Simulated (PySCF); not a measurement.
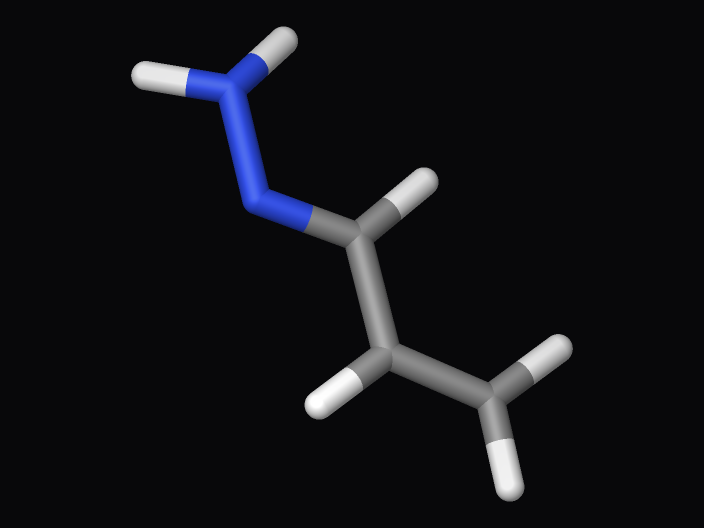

Every bond is drawn as one stick, whatever its order. Colours: carbon grey, nitrogen blue, hydrogen white.

The geometry was computed by an optimisation with GFN2-xTB. No frequency run is at hand to confirm it as a minimum.

**What is the molecular formula?**

C₃H₆N₂, 11 atoms: 3 carbon, 6 hydrogen and 2 nitrogen.

**Count the bonded pairs by element.**

4 C–H, 2 C–C, 2 N–H, 1 C–N, 1 N–N.

**Does it have rings?**

It has no ring.

**What is the point group of this geometry?**

C1.

More results for the same structure follow; atom numbers are the same in all pictures, views and colours differ.

Shape

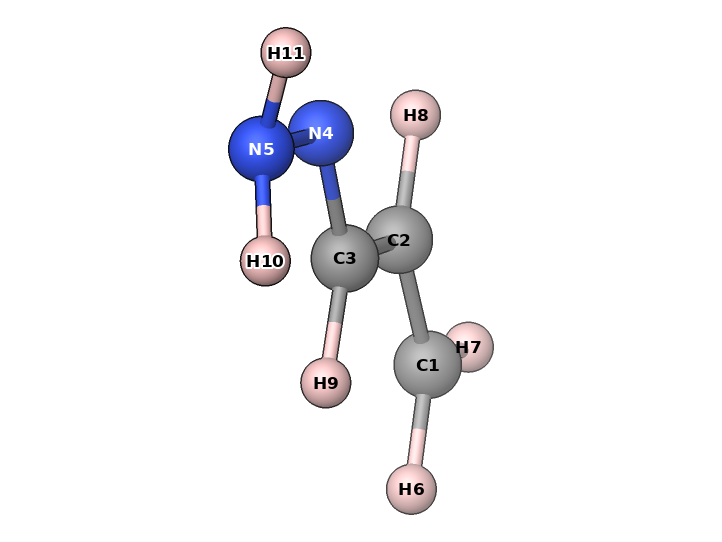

C2 lies behind C3. The molecule seen a little off the C3–C2 bond, C3 in front. Depth is shown by fading: the farther an atom, the more it takes the colour of the background. No frequency run is at hand to confirm it as a minimum.

**What is the torsion angle N4–C3–C2–C1? The sign is positive where the front bond must turn clockwise to cover the back bond.**

179°, antiperiplanar (anti).

Excitation

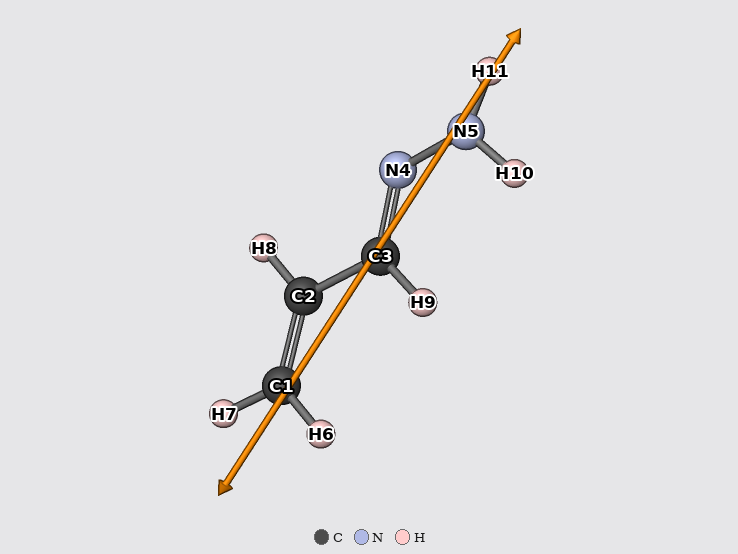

The double arrow shows the direction of the transition dipole to excited singlet state 1 (its length means nothing). No frequency run is at hand to confirm it as a minimum. Method: TDDFT ωB97X-D/def2-SVPD, vertical, gas phase, core orbitals frozen in the response (PySCF 2.14.0).

**How is the transition polarised?**

Close to the long direction C1···N5.

**Give its energy, strength and character.**

5.34 eV (232 nm), oscillator strength 0.62, mainly HOMO → LUMO (weight 0.89); transition dipole 5.52 D.

Core levels

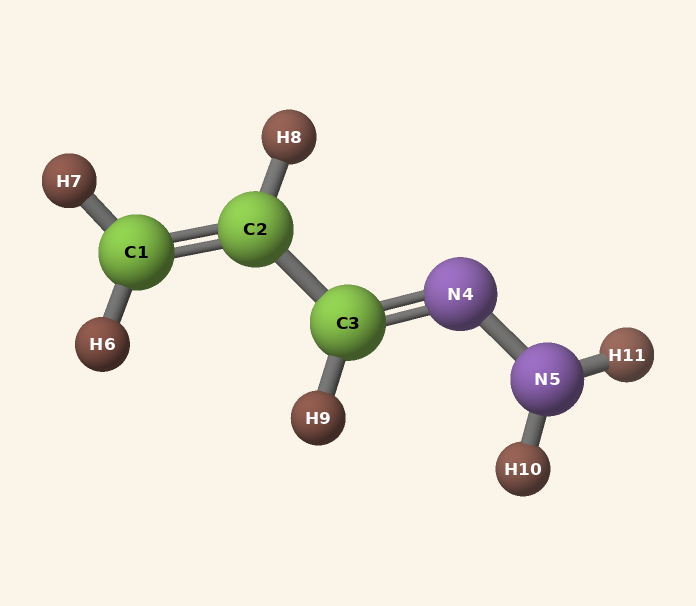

No frequency run is at hand to confirm it as a minimum. Properties computed with delta-SCF UKS SCAN, pcX-2 on the ionised atom, pcseg-1 elsewhere, spin-free X2C (PySCF 2.14.0).

Give the core-electron binding energies (to vacuum) of C1 1s, C2 1s, C3 1s, N4 1s, N5 1s.

| atom | level | binding energy (eV) |
| --- | --- | --- |
| C1 | 1s | 289.6 |
| C2 | 1s | 290.4 |
| C3 | 1s | 291.0 |
| N4 | 1s | 405.3 |
| N5 | 1s | 406.1 |

Polarisability

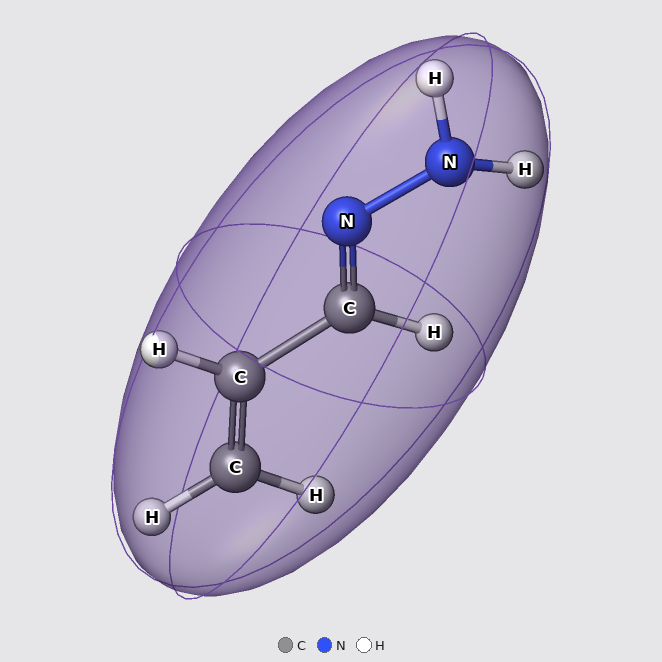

The ellipsoid shows the static dipole polarisability: its half-axes are proportional to the principal values. No frequency run is at hand to confirm it as a minimum. Computed with ωB97X-D/def2-SVPD (PySCF 2.14.0).

**How large and how anisotropic is the polarisability?**

Principal values 37.0, 49.2, 104.9 bohr³; mean 63.7 bohr³ (9.44 Å³); anisotropy 62.7 bohr³, so the longest axis is 2.83 times the shortest.

Run times: of two timed runs behind this (inputs of 11 atoms), the shorter took 12 s of wall time and the longer 32 s, on one thread of Arm Neoverse V2. Of these: TDDFT wB97X-D/def2-SVPD, 12 s. The hosts were shared, so the times are rough.
